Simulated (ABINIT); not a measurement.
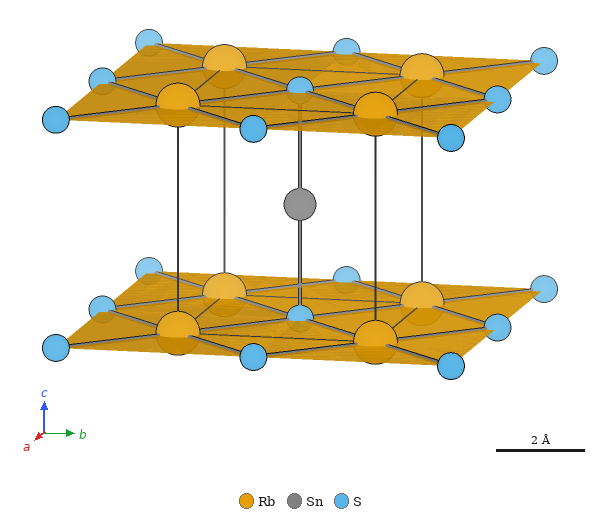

The structure as given in the input (polyhedral view of the cell of the calculation, seen slightly off an axis; polyhedra are completed across the faces of the cell). An atom can appear more than once, as a periodic image.

Phonons q calculation of RbSnS (part 1 of 2)

- system: RbSnS (P4/mmm, 3 atoms in the cell)
- method: Kohn-Sham DFT of a periodic cell, PBE with D3, unnamed-code PAW PBE default generated set, frozen core, no spin polarisation (ABINIT 10.8.3)

The structure was built on a prototype by a generator; it need not be a known phase.

## Input file
```
# Datasets
ndtset 2

# Pseudopotentials
pp_dirpath "./"
pseudos "Rb.GGA_PBE-dft.xml, Sn.GGA_PBE-dft.xml, S.GGA_PBE-dft.xml"

# Structure
acell 4.64916 4.64916 5.32857 Angstrom
rprim
     1.0000000000     0.0000000000     0.0000000000
     0.0000000000     1.0000000000     0.0000000000
     0.0000000000     0.0000000000     1.0000000000
ntypat 3
znucl 37 50 16
natom 3
typat 1 2 3
xred
            0.0            0.0            0.0
            1/2            1/2            1/2
            1/2            1/2            0.0

# Plane-wave basis
ecut 12.0
pawecutdg 24.0
pawxcdev 0

# k points
ngkpt 4 4 4
nshiftk 1
shiftk 0.5 0.5 0.5

# Exchange and correlation
ixc 11
vdw_xc 6

# Bands and occupations
nband 23
occopt 3
tsmear 0.05 eV

# SCF cycle
nstep 80

# Output
prteig 0
prtebands 0
prtwf 0
prtden 0
prtpot 0

# Dataset 1: ground state
kptopt1 1
tolvrs1 1.0e-11
prtwf1 1
tolwfr1 1.0e-14
nbdbuf1 4
nline1 6

# Dataset 2: atomic displacements at q = 0.5 0.5 0.5
rfphon2 1
rfatpol2 1 3
rfdir2 1 1 1
getwfk2 1
kptopt2 3
nqpt2 1
qpt2 1/2 1/2 1/2
tolvrs2 1.0e-9
```

Launch command:
```bash
abinit run.abi > log 2>&1
```

## Output
```
.Version 10.8.3 of ABINIT
 DATASET    1 : space group P4/m m m (#123); Bravais tP (primitive tetrag.)
================================================================================
 Values of the parameters that define the memory need for DATASET  1.
     intxc =       0    ionmov =       0      iscf =      17    lmnmax =      32
     lnmax =       8     mgfft =      32  mpssoang =       4    mqgrid =    3001
     natom =       3  nloc_mem =       2    nspden =       1   nspinor =       1
    nsppol =       1      nsym =      16    n1xccc =       1    ntypat =       3
    occopt =       3   xclevel =       2
       mpw =        1555          nfft =       28800          nkpt =           6
 PAW method is used; the additional fine FFT grid is defined by:
   mgfftf=        48    nfftf =     76800
================================================================================
================================================================================

 DATASET    2 : space group P4/m m m (#123); Bravais tP (primitive tetrag.)
================================================================================
 Values of the parameters that define the memory need for DATASET  2 (RF).
     intxc =       0      iscf =       7    lmnmax =      32     lnmax =       8
     mgfft =      36  mpssoang =       4    mqgrid =    3001     natom =       3
  nloc_mem =       2    nspden =       1   nspinor =       1    nsppol =       1
      nsym =      16    n1xccc =       1    ntypat =       3    occopt =       3
   xclevel =       2
      nfft =       32400          nkpt =          64
================================================================================
================================================================================

--------------------------------------------------------------------------------
------------- Echo of variables that govern the present computation ------------
--------------------------------------------------------------------------------
 -outvars: echo values of preprocessed input variables --------
            acell      8.7856391155E+00  8.7856391155E+00  1.0069537943E+01 Bohr
              amu      8.54678000E+01  1.18710000E+02  3.20660000E+01
             ecut      1.20000000E+01 Hartree
           getwfk1          0
           getwfk2          1
             iscf1         17
             iscf2          7
              ixc          11
           jdtset        1    2
                       outvar_i_n : Printing only first  50 k-points.
           kptopt1          1
           kptopt2          3
         kptrlatt        4    0    0      0    4    0      0    0    4
          kptrlen      3.51425565E+01
            natom           3
            nband1         23
            nband2         23
           nbdbuf1          4
           nbdbuf2          2
           ndtset           2
            ngfft1         30      30      32
            ngfft2         30      30      36
          ngfftdg          40      40      48
             nkpt1          6
             nkpt2         64
            nline1          6
            nline2          4
             nqpt1          0
             nqpt2          1
            nstep          80
             nsym          16
           ntypat           3
                       prtocc : prtvol=0, do not print more k-points.
           occopt           3
        optdriver1          0
        optdriver2          1
        pawecutdg      2.40000000E+01 Hartree
         pawxcdev           0
           prtden           0
        prtebands           0
           prteig           0
            prtwf1          1
            prtwf2          0
              qpt1     0.00000000E+00  0.00000000E+00  0.00000000E+00
              qpt2     5.00000000E-01  5.00000000E-01  5.00000000E-01
           rfphon1          0
           rfphon2          1
           shiftk      5.00000000E-01  5.00000000E-01  5.00000000E-01
          spgroup         123
           tolvrs1     1.00000000E-11
           tolvrs2     1.00000000E-09
           tolwfr1     1.00000000E-14
           tolwfr2     0.00000000E+00
           tsmear      1.83746611E-03 Hartree
            typat      1  2  3
           useylm           1
           vdw_xc           6
                       outvars : Printing only first  50 k-points.
           xangst      0.0000000000E+00  0.0000000000E+00  0.0000000000E+00
                       2.3245800000E+00  2.3245800000E+00  2.6642850000E+00
                       2.3245800000E+00  2.3245800000E+00  0.0000000000E+00
            xcart      0.0000000000E+00  0.0000000000E+00  0.0000000000E+00
                       4.3928195578E+00  4.3928195578E+00  5.0347689714E+00
                       4.3928195578E+00  4.3928195578E+00  0.0000000000E+00
             xred      0.0000000000E+00  0.0000000000E+00  0.0000000000E+00
                       5.0000000000E-01  5.0000000000E-01  5.0000000000E-01
                       5.0000000000E-01  5.0000000000E-01  0.0000000000E+00
            znucl       37.00000   50.00000   16.00000

================================================================================

 chkinp: Checking input parameters for consistency, jdtset=   1.

 chkinp: Checking input parameters for consistency, jdtset=   2.

================================================================================
== DATASET  1 ==================================================================

--- !DatasetInfo
iteration_state: {dtset: 1, }
dimensions: {natom: 3, nkpt: 6, mband: 23, nsppol: 1, nspinor: 1, nspden: 1, mpw: 1555, }
cutoff_energies: {ecut:  12.0, pawecutdg:  24.0, }
electrons: {nelect:   2.90000000E+01, charge:   0.00000000E+00, occopt:   3.00000000E+00, tsmear:   1.83746611E-03, }
meta: {optdriver: 0, ionmov: 0, optcell: 0, iscf: 17, paral_kgb: 0, }
...

 Exchange-correlation functional for the present dataset will be:
  GGA: Perdew-Burke-Ernzerhof functional - ixc=11
  J.P.Perdew, K.Burke, M.Ernzerhof, PRL 77, 3865 (1996)

 Real(R)+Recip(G) space primitive vectors, cartesian coordinates (Bohr,Bohr^-1):
 R(1)=  8.7856391  0.0000000  0.0000000  G(1)=  0.1138221  0.0000000  0.0000000
 R(2)=  0.0000000  8.7856391  0.0000000  G(2)=  0.0000000  0.1138221  0.0000000
 R(3)=  0.0000000  0.0000000 10.0695379  G(3)=  0.0000000  0.0000000  0.0993094
 Unit cell volume ucvol=  7.7724200E+02 bohr^3
 Angles (23,13,12)=  9.00000000E+01  9.00000000E+01  9.00000000E+01 degrees

 Coarse grid specifications (used for wave-functions):

 getcut: wavevector=  0.0000  0.0000  0.0000  ngfft=  30  30  32
         ecut(hartree)=     12.000   => boxcut(ratio)=   2.03791

 Fine grid specifications (used for densities):

 getcut: wavevector=  0.0000  0.0000  0.0000  ngfft=  40  40  48
         ecut(hartree)=     24.000   => boxcut(ratio)=   2.06450

--- Pseudopotential description ------------------------------------------------
- pspini: atom type   1  psp file is ./Rb.GGA_PBE-dft.xml
 Pseudopotential format is: paw10
 basis_size (lnmax)=  7 (lmn_size= 19), orbitals=   0   0   0   1   1   2   2
 Spheres core radius: rc_sph= 2.63805767
 Shapefunction is NUMERIC type: directly read from atomic data file
 Radius for shape functions =  2.63805767
 Compensation charge density is not taken into account in XC energy/potential

- pspini: atom type   2  psp file is ./Sn.GGA_PBE-dft.xml
 Pseudopotential format is: paw10
 basis_size (lnmax)=  8 (lmn_size= 32), orbitals=   0   0   1   1   2   2   3   3
 Spheres core radius: rc_sph= 2.63805767
 Shapefunction is NUMERIC type: directly read from atomic data file
 Radius for shape functions =  2.63805767
 Compensation charge density is not taken into account in XC energy/potential

- pspini: atom type   3  psp file is ./S.GGA_PBE-dft.xml
 Pseudopotential format is: paw10
 basis_size (lnmax)=  6 (lmn_size= 18), orbitals=   0   0   1   1   2   2
 Spheres core radius: rc_sph= 2.49065903
 Shapefunction is NUMERIC type: directly read from atomic data file
 Radius for shape functions =  2.49065903
 Compensation charge density is not taken into account in XC energy/potential

   2.48148194E+03                                ecore*ucvol(ha*bohr**3)
--------------------------------------------------------------------------------

================================================================================

--- !BeginCycle
iteration_state: {dtset: 1, }
solver: {iscf: 17, nstep: 80, nline: 6, wfoptalg: 10, }
tolerances: {tolwfr: 1.00E-14, tolvrs: 1.00E-11, }
...

     iter   Etot(hartree)      deltaE(h)  residm     nres2
 ETOT  1  -104.37790172711    -1.044E+02 1.009E-01 1.531E+00
 ETOT  2  -104.47383072697    -9.593E-02 1.607E-04 2.252E-01
 ETOT  3  -104.47215484026     1.676E-03 1.736E-05 7.529E-02
 ETOT  4  -104.47113235893     1.022E-03 1.914E-05 7.785E-03
 ETOT  5  -104.47110096727     3.139E-05 1.341E-06 2.303E-03
 ETOT  6  -104.47111254797    -1.158E-05 5.577E-07 2.486E-04
 ETOT  7  -104.47112056613    -8.018E-06 1.408E-07 8.900E-05
 ETOT  8  -104.47112629580    -5.730E-06 1.471E-07 4.448E-06
 ETOT  9  -104.47112671649    -4.207E-07 1.153E-08 8.154E-07
 ETOT 10  -104.47112679086    -7.437E-08 3.173E-09 4.205E-08
 ETOT 11  -104.47112679259    -1.729E-09 1.114E-10 5.671E-09
 ETOT 12  -104.47112679284    -2.517E-10 5.628E-12 9.184E-10
 ETOT 13  -104.47112679288    -3.597E-11 1.233E-12 7.121E-11
 ETOT 14  -104.47112679288    -9.237E-13 3.486E-14 1.709E-11
 ETOT 15  -104.47112679288     9.379E-13 9.978E-15 1.843E-12

 At SCF step   15  max residual=  9.98E-15 < tolwfr=  1.00E-14 AND nres2   =  1.84E-12 < tolvrs=  1.00E-11 =>converged.

 Cartesian components of stress tensor (hartree/bohr^3)
  sigma(1 1)=  4.09174119E-07  sigma(3 2)=  0.00000000E+00
  sigma(2 2)=  4.09174119E-07  sigma(3 1)=  0.00000000E+00
  sigma(3 3)= -1.49125373E-05  sigma(2 1)=  0.00000000E+00

--- !ResultsGS
iteration_state: {dtset: 1, }
comment   : Summary of ground state results
lattice_vectors:
- [  8.7856391,   0.0000000,   0.0000000, ]
- [  0.0000000,   8.7856391,   0.0000000, ]
- [  0.0000000,   0.0000000,  10.0695379, ]
lattice_lengths: [   8.78564,    8.78564,   10.06954, ]
lattice_angles: [ 90.000,  90.000,  90.000, ] # degrees, (23, 13, 12)
lattice_volume:   7.7724200E+02
convergence: {deltae:  9.379E-13, res2:  1.843E-12, residm:  9.978E-15, diffor: null, }
etotal    :  -1.04471127E+02
entropy   :   0.00000000E+00
fermie    :   5.27534113E-02
cartesian_stress_tensor: # hartree/bohr^3
- [  4.09174119E-07,   0.00000000E+00,   0.00000000E+00, ]
- [  0.00000000E+00,   4.09174119E-07,   0.00000000E+00, ]
- [  0.00000000E+00,   0.00000000E+00,  -1.49125373E-05, ]
pressure_GPa:   1.3822E-01
xred      :
- [  0.0000E+00,   0.0000E+00,   0.0000E+00, Rb]
- [  5.0000E-01,   5.0000E-01,   5.0000E-01, Sn]
- [  5.0000E-01,   5.0000E-01,   0.0000E+00,  S]
cartesian_forces: # hartree/bohr
- [ -0.00000000E+00,  -0.00000000E+00,  -0.00000000E+00, ]
- [ -0.00000000E+00,  -0.00000000E+00,  -0.00000000E+00, ]
- [ -0.00000000E+00,  -0.00000000E+00,  -0.00000000E+00, ]
force_length_stats: {min:   0.00000000E+00, max:   0.00000000E+00, mean:   0.00000000E+00, }
...

 Integrated electronic density in atomic spheres:
 ------------------------------------------------
 Atom  Sphere_radius  Integrated_density
    1        2.63806          7.45779147
    2        2.63806         12.04778636
    3        2.49066          5.24679575

================================================================================

 ----iterations are completed or convergence reached----

 Mean square residual over all n,k,spin=   59.229E-16; max=  99.778E-16
 reduced coordinates (array xred) for    3 atoms
       0.000000000000      0.000000000000      0.000000000000
       0.500000000000      0.500000000000      0.500000000000
       0.500000000000      0.500000000000      0.000000000000
 rms dE/dt=  0.0000E+00; max dE/dt=  0.0000E+00; dE/dt below (all hartree)
    1       0.000000000000      0.000000000000      0.000000000000
    2       0.000000000000      0.000000000000      0.000000000000
    3       0.000000000000      0.000000000000      0.000000000000

 cartesian coordinates (angstrom) at end:
    1      0.00000000000000     0.00000000000000     0.00000000000000
    2      2.32458000000000     2.32458000000000     2.66428500000000
    3      2.32458000000000     2.32458000000000     0.00000000000000

 cartesian forces (hartree/bohr) at end:
    1     -0.00000000000000    -0.00000000000000    -0.00000000000000
    2     -0.00000000000000    -0.00000000000000    -0.00000000000000
    3     -0.00000000000000    -0.00000000000000    -0.00000000000000
 frms,max,avg= 0.0000000E+00 0.0000000E+00   0.000E+00  0.000E+00  0.000E+00 h/b

 cartesian forces (eV/Angstrom) at end:
    1     -0.00000000000000    -0.00000000000000    -0.00000000000000
    2     -0.00000000000000    -0.00000000000000    -0.00000000000000
    3     -0.00000000000000    -0.00000000000000    -0.00000000000000
 frms,max,avg= 0.0000000E+00 0.0000000E+00   0.000E+00  0.000E+00  0.000E+00 e/A
 length scales=  8.785639115525  8.785639115525 10.069537942728 bohr
              =  4.649160000000  4.649160000000  5.328570000000 angstroms
 Fermi (or HOMO) energy (hartree) =   0.05275   Average Vxc (hartree)=  -0.28710
 Eigenvalues (hartree) for nkpt=   6  k points:
 kpt#   1, nband= 23, wtk=  0.12500, kpt=  0.1250  0.1250  0.1250 (reduced coord)
  -0.92774   -0.73468   -0.73459   -0.73236   -0.73172   -0.73172   -0.39418   -0.34842
  -0.34340   -0.33811   -0.17449   -0.07320   -0.02543   -0.01657    0.10326    0.11289
   0.18888    0.19431    0.25152    0.26734    0.27197    0.28993    0.29778
      occupation numbers for kpt#   1
   2.00000    2.00000    2.00000    2.00000    2.00000    2.00000    2.00000    2.00000
   2.00000    2.00000    2.00000    2.00000    2.00000    2.00000    0.00000    0.00000
   0.00000    0.00000    0.00000    0.00000    0.00000    0.00000    0.00000
 prteigrs : prtvol=0 or 1, do not print more k-points.

--- !EnergyTerms
iteration_state     : {dtset: 1, }
comment             : Components of total free energy in Hartree
kinetic             :  1.77936465876921E+01
hartree             :  3.38480278091611E+01
xc                  : -2.24170564579790E+01
Ewald energy        : -6.50684353617263E+01
psp_core            :  3.19267605913887E+00
local_psp           : -7.80303462966983E+01
PAW spherical_terms :  6.22752784490060E+00
VdWaals_dft_d       : -1.70799482405466E-02
internal            : -1.04471039763752E+02
'-kT*entropy'       : -8.80321099609087E-05
total_energy        : -1.04471127795861E+02
total_energy_eV     : -2.84280421000643E+03
...

--- !EnergyTermsDC
iteration_state     : {dtset: 1, }
comment             : '"Double-counting" decomposition of free energy'
band_energy         : -1.25191661511896E+01
Ewald energy        : -6.50684353617263E+01
psp_core            :  3.19267605913887E+00
xc_dc               : -4.45193680927363E+01
PAW spherical_terms :  1.44603347339862E+01
VdWaals_dft_d       : -1.70799482405466E-02
internal            : -1.04471038760768E+02
'-kT*entropy'       : -8.80321099609087E-05
total_energy_dc     : -1.04471126792878E+02
total_energy_dc_eV  : -2.84280418271385E+03
...

--- !EnergyTermsWithPAWCore
iteration_state     : {dtset: 1, }
comment             : 'Components of total free energy, including PAW core contributions'
Total energy        : -9.31960364656227E+03
Total energy DC     : -9.31960364555928E+03
Total energy (eV)   : -2.53599334486059E+05
Total energy DC (eV): -2.53599334458766E+05
...

 Cartesian components of stress tensor (hartree/bohr^3)
  sigma(1 1)=  4.09174119E-07  sigma(3 2)=  0.00000000E+00
  sigma(2 2)=  4.09174119E-07  sigma(3 1)=  0.00000000E+00
  sigma(3 3)= -1.49125373E-05  sigma(2 1)=  0.00000000E+00

-Cartesian components of stress tensor (GPa)         [Pressure=  1.3822E-01 GPa]
- sigma(1 1)=  1.20383182E-02  sigma(3 2)=  0.00000000E+00
- sigma(2 2)=  1.20383182E-02  sigma(3 1)=  0.00000000E+00
- sigma(3 3)= -4.38741995E-01  sigma(2 1)=  0.00000000E+00

================================================================================
== DATASET  2 ==================================================================
```

Time and hardware: the ABINIT run behind this took 14 min of wall time on one thread of AMD EPYC 9R45 (Zen 5). The host was shared with other jobs.
